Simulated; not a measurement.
# PaI3: a changed input and its effect

System: PaI3 (4 atoms in the cell).
Method of the first run: DFT PBE+U, scalar-relativistic, plane waves, PAW, Ueff = 1 eV on Pa f, spin-polarised.

The structure was built on a prototype by a generator; it need not be a known phase. Text and figures count atoms from 1; the logs count them from 0 in places.

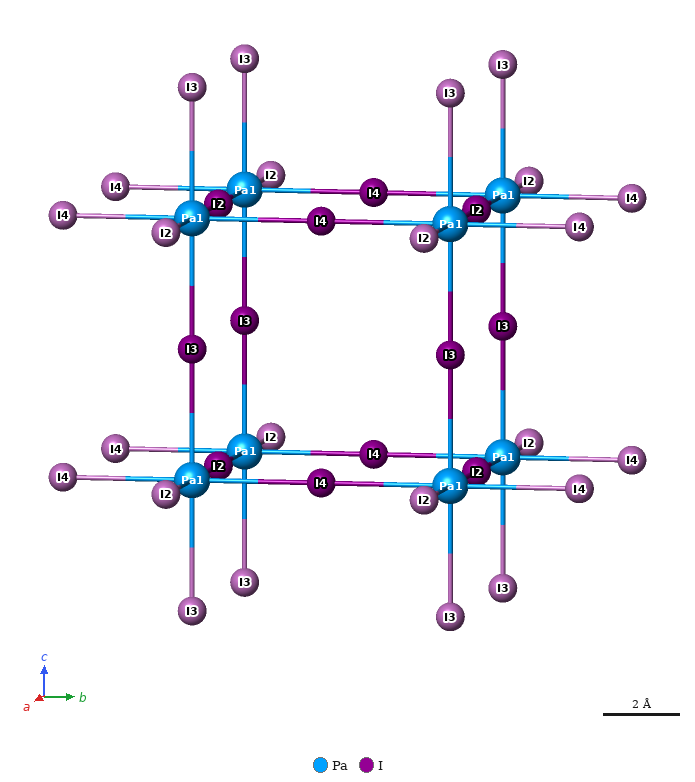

**Figure 1.** The structure (ball-and-stick view of the cell of the calculation, seen slightly off an axis; neighbours outside the cell are drawn fainter; atoms are numbered from 1 in the order of the input). Near neighbours in the crystal (not all of them lie inside the picture): Pa has 6 I at 3.49 Å; I has 2 Pa at 3.49 Å.

**Input, the first run**
```yaml
crystal:
  lattice:
    - [6.9878831819, 0.0, 0.0]
    - [0.0, 6.9878831819, 0.0]
    - [0.0, 0.0, 6.9878831819]
  atoms:
    - { symbol: Pa, position: [0.0, 0.0, 0.0], spin: 2.14 }
    - { symbol: I, position: [0.5, 0.0, 0.0] }
    - { symbol: I, position: [0.0, 0.0, 0.5] }
    - { symbol: I, position: [0.0, 0.5, 0.0] }
basis:
  ecutwfc: 420
  ecutrho_ratio: 4
kpoints:
  mp_grid: { grid: [4, 4, 4] }
hamiltonian:
  xc: pbe
  hubbard:
    sites:
      - { species: Pa, l: f, u_eff: 1.0, starting_ns: start.occupation_matrices }
    ns_hold: { iters: 6 }
scf:
  occupations: { method: gaussian, width: 0.05 }
  lower_state_search: "off"
output:
  forces: true
  stress: true
  eigenvalues: true
  populations: true
  hubbard: { sites: [{ species: Pa, l: f }] }
magnetization:
  spin_polarized: true
```

Command:
```bash
dft run input.yaml --threads 4 --pin off --max-ram 6144MiB --backend cpu --events-out ev --progress --plain --runs-dir out
```

Hardware: 4 threads of Arm Neoverse N1, 98 GiB of memory available, shared host.

**Output, shortened to warnings, some set-up lines, iterations and results (the first run)**
```
Warning: crystal.symmetry: narrowed to the stabiliser of the occupation matrices — unitary ops 48 → 12; lowered by the specified shell (site 0, l: f); largest admitted image defect 8.9e-16, smallest excluded 5.1e-1 — at a splitting's scale: the group the occupation matrices' own texture admits
Basis set: ecut = 420 eV, 6667 PW (Γ), exchange–correlation on 96×96×96 points (8 copies of the dense FFT grid, shifted against one another)
Symmetry: 12 space group operations
k-points: 13 of 64
Initial density: superposition of atomic densities (chi_scale 0.1, normalization cell, long waves kept (reshape's long-wave potential 0.02 eV rms))
[...]
SCF iter   1: F=—  HF=-36190.886924 eV  |F-HF|=—  |Δ(HF+E_count)|=         —  Δρ=1.34e-1 (↑1.34e-1 ↓1.90e-2)  dr2=1.65e2  dr2_m=1.23e1  M=4.868 μB ∫|m|=6.574 μB  β_m=1.00  …
SCF iter   2: F=—  HF=-36188.886129 eV  |F-HF|=—  |Δ(HF+E_count)|=    2.00e0  Δρ=7.18e-2 (↑7.18e-2 ↓1.34e-2)  dr2=2.24e1  dr2_m=5.30e0  M=1.701 μB ∫|m|=1.766 μB  β_m=0.30  …
SCF iter   3: F=—  HF=-36187.782499 eV  |F-HF|=—  |Δ(HF+E_count)|=    1.10e0  Δρ=2.07e-2 (↑2.07e-2 ↓7.09e-3)  dr2=2.43e0  dr2_m=4.56e-1  M=2.000 μB ∫|m|=2.249 μB  β_m=0.30  …
SCF iter   4: F=—  HF=-36187.800718 eV  |F-HF|=—  |Δ(HF+E_count)|=   1.82e-2  Δρ=1.38e-2 (↑1.38e-2 ↓4.76e-3)  dr2=1.17e0  dr2_m=1.74e-1  M=2.000 μB ∫|m|=2.264 μB  β_m=0.30  …
SCF iter   5: F=—  HF=-36187.784061 eV  |F-HF|=—  |Δ(HF+E_count)|=   1.67e-2  Δρ=5.77e-3 (↑4.42e-3 ↓5.77e-3)  dr2=2.39e-1  dr2_m=5.94e-2  M=2.000 μB ∫|m|=2.364 μB  β_m=1.00  …
[... 7 lines ...]
SCF iter  13: F=-36187.880081 eV  HF=-36187.880081 eV  |F-HF|=3.57e-8  |Δ(HF+E_count)|=   2.20e-6  Δρ=3.75e-6 (↑3.18e-6 ↓3.75e-6)  dr2=3.37e-8  dr2_m=3.09e-8  M=2.000 μB …
SCF iter   1: F=—  HF=-36187.880081 eV  |F-HF|=—  |Δ(HF+E_count)|=         —  Δρ=3.75e-6 (↑3.30e-6 ↓3.75e-6)  dr2=3.21e-8  dr2_m=3.13e-8  M=2.000 μB ∫|m|=2.178 μB  β_m=0.30  …
SCF iter   2: F=-36187.880081 eV  HF=-36187.880081 eV  |F-HF|=3.32e-8  |Δ(HF+E_count)|=   4.52e-7  Δρ=2.75e-6 (↑2.44e-6 ↓2.75e-6)  dr2=1.28e-8  dr2_m=1.87e-8  M=2.000 μB …
SCF iter   3: F=-36187.880081 eV  HF=-36187.880081 eV  |F-HF|=6.26e-9  |Δ(HF+E_count)|=   4.62e-8  Δρ=1.07e-6 (↑1.07e-6 ↓9.68e-7)  dr2=1.34e-9  dr2_m=2.90e-9  M=2.000 μB …
SCF 2 converged in 3 iterations: F = -36187.880081 eV  dr2 = 1.34e-9
SCF converged after 16 iterations (13 of them on 40 bands)
Magnetization: 2.0000 μB (33.0000 up, 31.0000 down)
Absolute magnetization: 2.1727 μB (∫|ρ↑−ρ↓|, with the PAW one-centre terms)
Spin contamination: 0.0069 ħ² per cell (⟨S²⟩ above its minimum at these occupations)
Per-site moments (μB) at R_I (Å): [(1.935159318581743, 1.441250906266875), (-0.02420065753609158, 1.441250906266875), (-0.024200657536091116, 1.441250906266875), (-0.02420065753609198, 1.441250906266875)]
Free energy (F): -36187.880081 eV
Harris-Foulkes:  -36187.880081 eV  (|F-HF|=6.26e-9)
Internal energy: -36187.880081 eV  (E = F + TS)
E sigma→0 (E₀):  -36187.880081 eV
Fermi energy:    1.415887 eV
--- Per-component energies (eV) ---
  E_band       = -1589.158673
  E_kinetic    = 797.719696
  E_local      = -9987.492431  (includes V_loc(G=0)·N_el)
  E_nonlocal   = -52.661361
  E_hartree    = 4787.016937
  E_xc         = -603.161279
  E_vxc        = -542.942187  (∫ρ·V_xc dr)
  E_hubbard    = 0.099742  (on-site DFT+U / exact-exchange correction)
  E_vhub       = -0.890493  (the Hubbard potential's part of the band-sum identity)
  E_paw        = -26929.016831  (= ΣΔE_a)
  E_vpaw       = -1376.927137  (= ΣTr[D̂ρ^β])
  E_aug_tail   = -0.000022  (compensation charges beyond the density's cutoff)
  E_ewald      = -4200.384532
  E_smearing   = -0.000000  (= −TS)
  E_closure    = 0.000000  (closes the sum)
  Σ components = -36187.880081   (vs F -36187.880081, Δ=0.00e0)
--- Specified on-site occupations, and those of the state reported ---
  electrons in the specified blocks: 2.1760 specified, 2.1800 found
  site 0 (l=f) ↑: largest change of an orbital's occupation 0.0008; electrons 2.0844 specified, 2.0857 found; spectral distance 0.0013
  site 0 (l=f) ↓: largest change of an orbital's occupation 0.0006; electrons 0.0916 specified, 0.0942 found; spectral distance 0.0012
--- Forces (eV/Å), atoms counted from 1 ---
  atom   1  Pa    -0.00000000     0.00000000    -0.00000000
  atom   2  I     -0.00000000     0.00000000     0.00000000
  atom   3  I      0.00000000     0.00000000    -0.00000000
  atom   4  I      0.00000000     0.00000000    -0.00000000
  max |Σ_I F_I| component: 6.54e-29 eV/Å
--- Stress (GPa, compression-positive) ---
       -2.985227       0.028067      -0.028067
        0.028067      -2.985227      -0.028067
       -0.028067      -0.028067      -2.985227
  P = ⅓ Tr σ = -2.9852 GPa (-29.852 kbar)
Occupation matrices written to [file]
--- Löwdin populations: 4 sites ---
  site symbol       q [e]    m [muB]
     0     Pa     12.1150     2.0953
     1      I     17.2653    -0.0351
     2      I     17.2653    -0.0351
     3      I     17.2653    -0.0351
  spilling = 0.001393 (of n_electrons = 64.000000)
[...]
```

For the second run the input was changed thus:
```diff
-    - [6.9878831819, 0.0, 0.0]
-    - [0.0, 6.9878831819, 0.0]
-    - [0.0, 0.0, 6.9878831819]
+    - [6.4153198158, 0.0, 0.0]
+    - [0.0, 6.4153198158, 0.0]
+    - [0.0, 0.0, 6.4153198158]
-    - { symbol: Pa, position: [0.0, 0.0, 0.0], spin: 2.14 }
+    - { symbol: Pa, position: [0.0, 0.0, 0.0], spin: 2.04 }
```

Predict how the results change.

With the same functional and potentials, the second run lies 270.7 meV per atom lower. The gap on the mesh goes from 0.62 to 0.08 eV. The pressure goes from −2.99 to −0.99 GPa. The volume per atom goes from 85.31 to 66.01 Å³. The number of SCF iterations is the same. The plane waves at Γ go from 6667 to 5137.

**Output, shortened to warnings, some set-up lines, iterations and results (the second run)**
```
Warning: crystal.symmetry: narrowed to the stabiliser of the occupation matrices — unitary ops 48 → 12; lowered by the specified shell (site 0, l: f); largest admitted image defect 8.9e-16, smallest excluded 4.8e-1 — at a splitting's scale: the group the occupation matrices' own texture admits
Basis set: ecut = 420 eV, 5137 PW (Γ), exchange–correlation on 90×90×90 points (8 copies of the dense FFT grid, shifted against one another)
Symmetry: 12 space group operations
k-points: 13 of 64
Initial density: superposition of atomic densities (chi_scale 0.1, normalization cell, long waves kept (reshape's long-wave potential 0.01 eV rms))
[...]
SCF iter   1: F=—  HF=-36192.286592 eV  |F-HF|=—  |Δ(HF+E_count)|=         —  Δρ=1.08e-1 (↑1.08e-1 ↓2.21e-2)  dr2=9.60e1  dr2_m=5.37e0  M=3.228 μB ∫|m|=4.951 μB  β_m=1.00  …
SCF iter   2: F=—  HF=-36188.551625 eV  |F-HF|=—  |Δ(HF+E_count)|=    3.73e0  Δρ=2.57e-2 (↑2.57e-2 ↓1.07e-2)  dr2=1.10e0  dr2_m=6.23e-1  M=2.000 μB ∫|m|=2.295 μB  β_m=0.30  …
SCF iter   3: F=—  HF=-36188.700429 eV  |F-HF|=—  |Δ(HF+E_count)|=   1.49e-1  Δρ=1.67e-2 (↑1.67e-2 ↓7.41e-3)  dr2=4.76e-1  dr2_m=2.62e-1  M=2.000 μB ∫|m|=2.284 μB  β_m=0.30  …
SCF iter   4: F=—  HF=-36188.830688 eV  |F-HF|=—  |Δ(HF+E_count)|=   1.30e-1  Δρ=6.08e-3 (↑6.08e-3 ↓5.99e-3)  dr2=1.16e-1  dr2_m=6.23e-2  M=2.000 μB ∫|m|=2.290 μB  β_m=1.00  …
SCF iter   5: F=—  HF=-36188.923171 eV  |F-HF|=—  |Δ(HF+E_count)|=   9.25e-2  Δρ=1.20e-3 (↑1.20e-3 ↓8.26e-4)  dr2=7.39e-3  dr2_m=1.34e-3  M=2.000 μB ∫|m|=2.183 μB  β_m=0.30  …
[... 7 lines ...]
SCF iter  13: F=—  HF=-36188.962695 eV  |F-HF|=—  |Δ(HF+E_count)|=   4.12e-6  Δρ=4.24e-6 (↑4.24e-6 ↓3.78e-6)  dr2=2.89e-7  dr2_m=6.49e-9  M=2.000 μB ∫|m|=2.160 μB  β_m=0.90  …
SCF iter  14: F=-36188.962694 eV  HF=-36188.962694 eV  |F-HF|=3.88e-8  |Δ(HF+E_count)|=   1.22e-6  Δρ=1.63e-6 (↑1.63e-6 ↓6.46e-7)  dr2=1.70e-8  dr2_m=1.26e-9  M=2.000 μB …
SCF iter   1: F=—  HF=-36188.962694 eV  |F-HF|=—  |Δ(HF+E_count)|=         —  Δρ=1.54e-6 (↑1.54e-6 ↓7.41e-7)  dr2=1.54e-8  dr2_m=1.17e-9  M=2.000 μB ∫|m|=2.161 μB  β_m=0.30  …
SCF iter   2: F=-36188.962694 eV  HF=-36188.962694 eV  |F-HF|=1.43e-8  |Δ(HF+E_count)|=   2.86e-7  Δρ=9.07e-7 (↑9.07e-7 ↓4.83e-7)  dr2=7.17e-9  dr2_m=3.34e-10  M=2.000 μB …
SCF 2 converged in 2 iterations: F = -36188.962694 eV  dr2 = 7.17e-9
SCF converged after 16 iterations (14 of them on 40 bands)
Magnetization: 2.0000 μB (33.0000 up, 31.0000 down)
Absolute magnetization: 2.1576 μB (∫|ρ↑−ρ↓|, with the PAW one-centre terms)
Spin contamination: 0.0073 ħ² per cell (⟨S²⟩ above its minimum at these occupations)
Per-site moments (μB) at R_I (Å): [(1.8161622772566413, 1.32315971200875), (-0.020818441688053833, 1.32315971200875), (-0.020818441688054082, 1.32315971200875), (-0.020818441688053437, 1.32315971200875)]
Free energy (F): -36188.962694 eV
Harris-Foulkes:  -36188.962694 eV  (|F-HF|=1.43e-8)
Internal energy: -36188.960707 eV  (E = F + TS)
E sigma→0 (E₀):  -36188.961700 eV
Entropy (-TS):   -0.001987 eV (-0.497 meV/atom)
Fermi energy:    3.703134 eV
--- Per-component energies (eV) ---
  E_band       = -1485.317577
  E_kinetic    = 805.620892
  E_local      = -9347.691276  (includes V_loc(G=0)·N_el)
  E_nonlocal   = -54.679889
  E_hartree    = 4518.219467
  E_xc         = -607.617905
  E_vxc        = -548.932192  (∫ρ·V_xc dr)
  E_hubbard    = 0.172105  (on-site DFT+U / exact-exchange correction)
  E_vhub       = -0.760560  (the Hubbard potential's part of the band-sum identity)
  E_paw        = -26927.717779  (= ΣΔE_a)
  E_vpaw       = -1375.318106  (= ΣTr[D̂ρ^β])
  E_aug_tail   = -0.000041  (compensation charges beyond the density's cutoff)
  E_ewald      = -4575.266280
  E_smearing   = -0.001987  (= −TS)
  E_closure    = -0.000000  (closes the sum)
  Σ components = -36188.962694   (vs F -36188.962694, Δ=0.00e0)
--- Specified on-site occupations, and those of the state reported ---
  electrons in the specified blocks: 2.2158 specified, 2.2095 found
  site 0 (l=f) ↑: largest change of an orbital's occupation 0.0318; electrons 2.0858 specified, 2.0664 found; spectral distance 0.0323
  site 0 (l=f) ↓: largest change of an orbital's occupation 0.0031; electrons 0.1299 specified, 0.1431 found; spectral distance 0.0057
--- Forces (eV/Å), atoms counted from 1 ---
  atom   1  Pa    -0.00000000     0.00000000    -0.00000000
  atom   2  I      0.00000000     0.00000000     0.00000000
  atom   3  I      0.00000000     0.00000000     0.00000000
  atom   4  I      0.00000000     0.00000000     0.00000000
  max |Σ_I F_I| component: 7.52e-29 eV/Å
--- Stress (GPa, compression-positive) ---
       -0.993411       0.050684      -0.050684
        0.050684      -0.993411      -0.050684
       -0.050684      -0.050684      -0.993411
  P = ⅓ Tr σ = -0.9934 GPa (-9.934 kbar)
Occupation matrices written to [file]
--- Löwdin populations: 4 sites ---
  site symbol       q [e]    m [muB]
     0     Pa     12.5712     2.0878
     1      I     17.1101    -0.0359
     2      I     17.1101    -0.0359
     3      I     17.1101    -0.0359
[...]
```

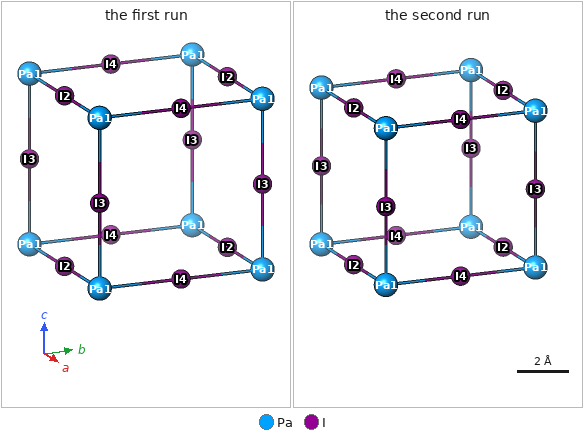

**Figure 2.** The two input geometries at one scale (ball-and-stick view of the cell of the calculation, seen slightly off an axis). No atom moves by more than 0.005 Å relative to the cell. The volume changes by −22.6 %, with a = b = c 6.988 → 6.415 Å (−8.2 %). Among the contacts that change: Pa1–I2 3.494 → 3.208 Å.

**The two runs side by side**

| quantity | the first run | the second run |
| --- | --- | --- |
| outcome | converged | converged |
| free energy per atom (eV) | −9046.9700 | −9047.2407 |
| energy per atom, smearing taken to zero (eV) | −9046.9700 | −9047.2404 |
| gap on the mesh (eV) | 0.62 | 0.08 |
| net moment of the cell (μB) | 2.00 | 2.00 |
| absolute moment of the cell (μB) | 2.17 | 2.16 |
| pressure (GPa) | −2.99 | −0.99 |
| volume per atom (Å³) | 85.31 | 66.01 |
| largest force (eV/Å) | 0.000 | 0.000 |
| SCF iterations | 16 | 16 |
| irreducible k-points | 13 | 13 |
| plane waves at Γ | 6667 | 5137 |
| wall time (shared host) | 28 s | 22 s |

For both runs: Warnings: the occupation matrices lower the symmetry. Spin–orbit coupling is left out, which matters for Pa.
